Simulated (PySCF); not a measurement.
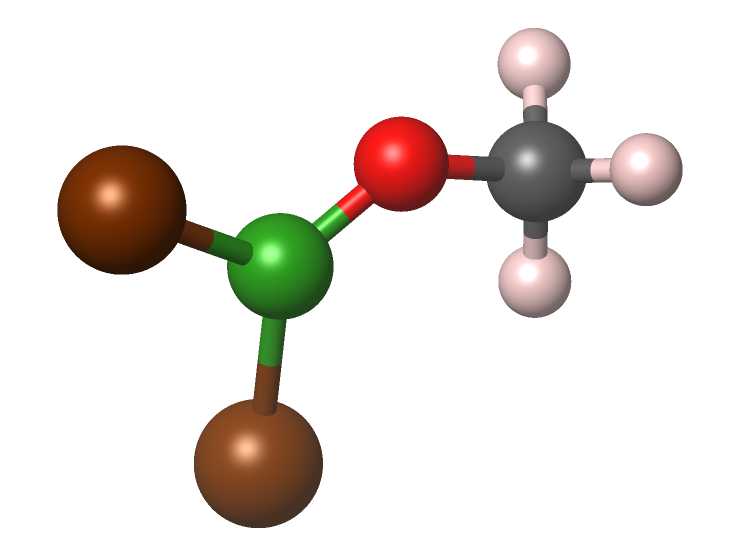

Every bond is drawn as one stick, whatever its order. Colours: carbon dark grey, oxygen red, boron green, bromine brown, hydrogen pink.

Computed geometry: GFN2-xTB optimisation. No frequency run is at hand to confirm it as a minimum.

Question: Which formula does it have?

Answer: CH3BBr2O, 8 atoms: 1 carbon, 3 hydrogen, 1 boron, 2 bromine and 1 oxygen.

Question: How many atoms are distinct by symmetry?

Answer: 7: 1 C, 1 O, 1 B, 1 Br, 1 Br, 2 H, 1 H.

More results for the same structure follow; atom numbers are the same in all pictures, views and colours differ.

Shape

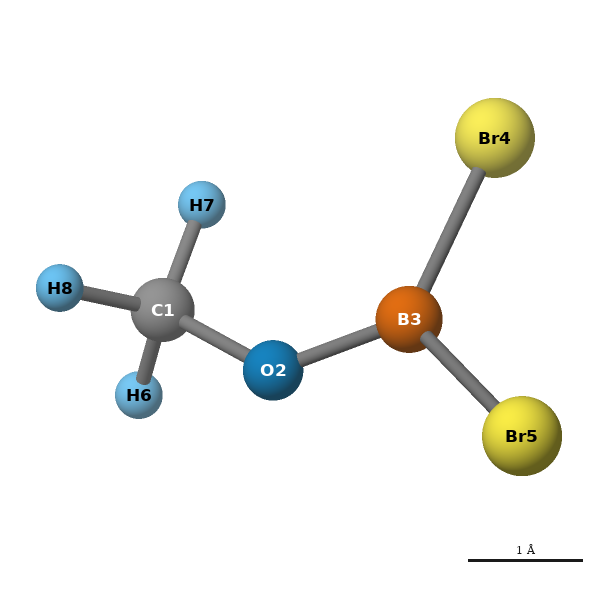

No frequency run is at hand to confirm it as a minimum.

Estimate the angles O2–C1–H7, O2–C1–H6, H6–C1–H8, H6–C1–H7, C1–O2–B3, O2–B3–Br4, O2–B3–Br5, Br4–B3–Br5.

```csv
angle,degrees
O2–C1–H7,111.6
O2–C1–H6,108.0
H6–C1–H8,109.5
H6–C1–H7,109.9
C1–O2–B3,130.1
O2–B3–Br4,123.9
O2–B3–Br5,116.6
Br4–B3–Br5,119.5
```

Polarisability

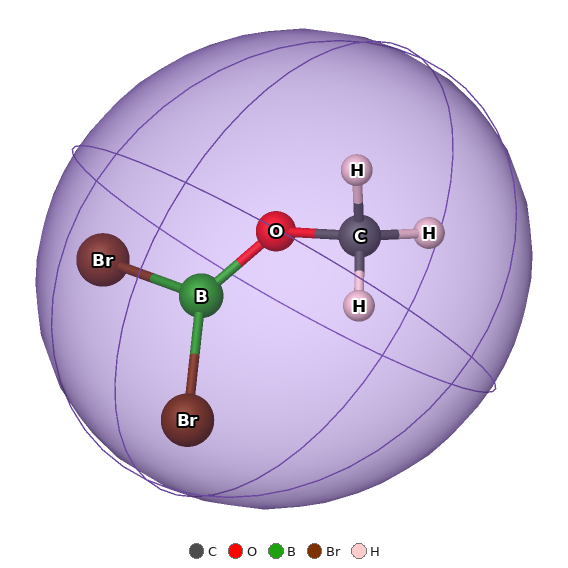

The ellipsoid shows the static dipole polarisability: its half-axes are proportional to the principal values. No frequency run is at hand to confirm it as a minimum. Level of theory: PBE0/def2-SVPD (PySCF 2.14.0).

Question: How large and how anisotropic is the polarisability?

Answer: Principal values 55.5, 76.4, 86.6 bohr³; mean 72.8 bohr³ (10.79 Å³); anisotropy 27.5 bohr³, so the longest axis is 1.56 times the shortest.

Quadrupole coupling

No frequency run is at hand to confirm it as a minimum. Electric field gradients from the ground-state density, PBE0/pcSseg-1 (PySCF 2.14.0), non-relativistic apart from any core potentials.

Give the largest field-gradient component, the quadrupole coupling constant and the asymmetry for 17O at O2 (Q = −25.6 mb), 11B at B3 (Q = 40.59 mb), 79Br at Br4 (Q = 313 mb), 79Br at Br5 (Q = 313 mb), 2H at H6 (Q = 2.86 mb), 2H at H7 (Q = 2.86 mb).

| atom | V_zz (a.u.) | e²qQ/h (MHz) | η |
| --- | --- | --- | --- |
| O2 | 1.541 | −9.27 | 0.19 |
| B3 | 0.234 | 2.23 | 0.70 |
| Br4 | 4.603 | 338.5 | 0.34 |
| Br5 | 4.744 | 348.9 | 0.40 |
| H6 | 0.299 | 0.201 | 0.08 |
| H7 | 0.288 | 0.194 | 0.10 |

NMR shielding

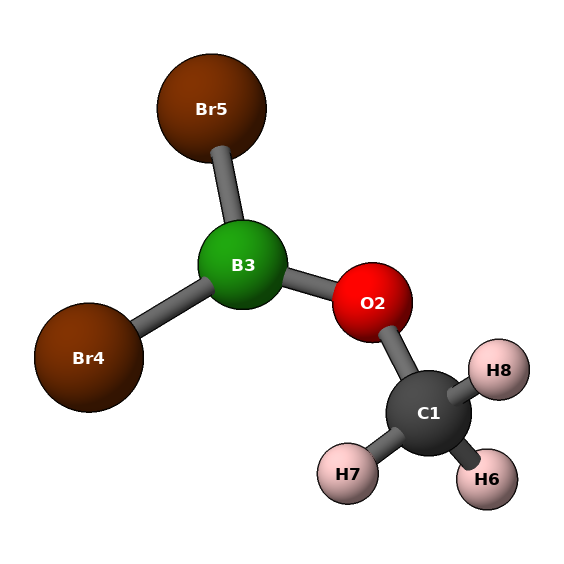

No frequency run is at hand to confirm it as a minimum. Method: GIAO PBE0/pcSseg-1 NMR shielding, non-relativistic, gas phase (PySCF 2.14.0). Principal shieldings σ11 ≤ σ22 ≤ σ33, span Ω = σ33 − σ11, skew κ = 3(σiso − σ22)/Ω.

Give the shielding tensors of the B atoms.

```
atom   σ11   σ22   σ33  σiso     Ω     κ
  B3  57.4  61.2  71.1  63.2  13.7  0.44
```

Shieldings and span in ppm.

The geometry is semi-empirical. Around B, Br such bond lengths and angles can be off by a tenth of an ångström or more and by several degrees, and values that hang on the shape move with them.

Wall times with 8 atoms in the input: PBE0/pcSseg-1 NMR shielding, 19 s; TDDFT PBE0/def2-SVPD, 24 s. They ran on one thread of Arm Neoverse V1. Each time covers all that its run computed. The hosts were shared, so the times are rough.
